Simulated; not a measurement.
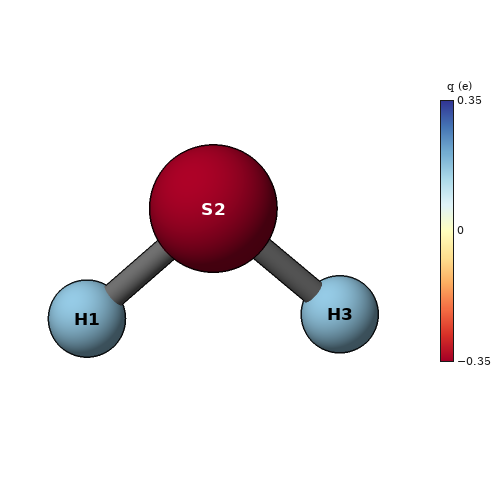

Atoms are coloured by their Mulliken charges. The geometry was computed by an optimisation with PBE0-D4/def2-TZVP. Method: RKS PBE0-D4/def2-TZVP.

List the Mulliken charges.

| atom | value (e) |
| --- | --- |
| H1 | 0.17 |
| S2 | −0.35 |
| H3 | 0.17 |

Mulliken values depend strongly on the basis set and can even reverse the polarity of a bond.

The PBE0-D4/def2-TZVP vibrational analysis behind this (3 atoms in its input) took 2.1 s of wall time on 2 threads (processor not recorded). The program was a development build.
